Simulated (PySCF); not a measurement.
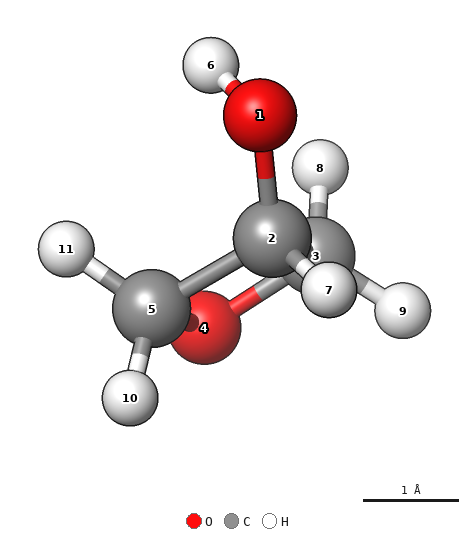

C₃H₆O₂, before the relaxation. A ball-and-stick model, seen at a tilt.

The start comes from GFN2-xTB.

Theory: PBE0-D3(BJ)/def2-SVP geometry optimisation, gas phase (PySCF 2.14.0, density-fitted response routines).

```xyz
11

O    -0.8454    1.5052    0.4483
C    -0.0964    0.3437    0.5920
C     1.0918    0.1199   -0.3619
O     0.5433   -1.1265   -0.7970
C    -0.6441   -0.9605   -0.0182
H    -1.0895    1.6168   -0.4792
H     0.1539    0.2757    1.6510
H     1.1522    0.8456   -1.1801
H     2.0745    0.0006    0.0979
H    -0.8055   -1.7920    0.6703
H    -1.5292   -0.8258   -0.6491
```

### Predict the outcome.

Over 7 geometry steps the energy falls by 2.85 kJ/mol. The largest move after the best rigid fit is that of O4, 0.15 Å. By element the largest moves are O 0.15 Å, H 0.11 Å, C 0.01 Å. Some distances before and after: C3–H8 1.095 → 1.109 Å, C2–H7 1.090 → 1.100 Å, C3–O4 1.430 → 1.423 Å, O1–C2 1.389 → 1.384 Å.

Step by step:

```
step  E − E(0), kJ/mol
   0              0.00
   1             -2.43
   2             -2.52
   3             -2.57
   4             -2.65
   5             -2.73
   6             -2.82
   7             -2.85
```

Final geometry:

```xyz
11

O    -0.8415    1.5112    0.4902
C    -0.0989    0.3468    0.5870
C     1.0855    0.1066   -0.3641
O     0.6099   -1.1970   -0.6819
C    -0.6304   -0.9608   -0.0243
H    -1.0946    1.6349   -0.4319
H     0.1785    0.2374    1.6460
H     1.0731    0.7917   -1.2365
H     2.1028    0.0982    0.0624
H    -0.9132   -1.7781    0.6605
H    -1.4656   -0.7883   -0.7335
```

The end point in the same view:

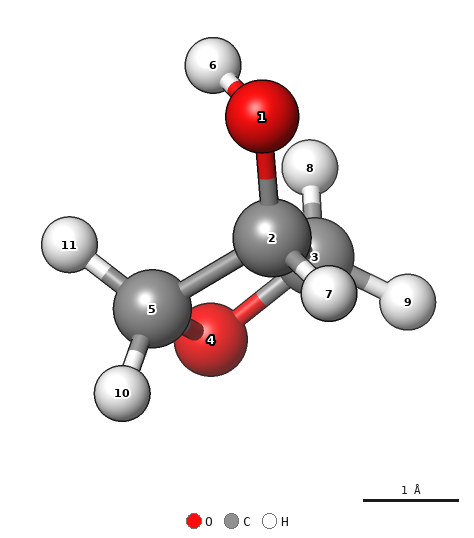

The PBE0-D3(BJ)/def2-SVP geometry optimisation behind this (11 atoms in its input) took 71 s of wall time on one thread (processor not recorded).
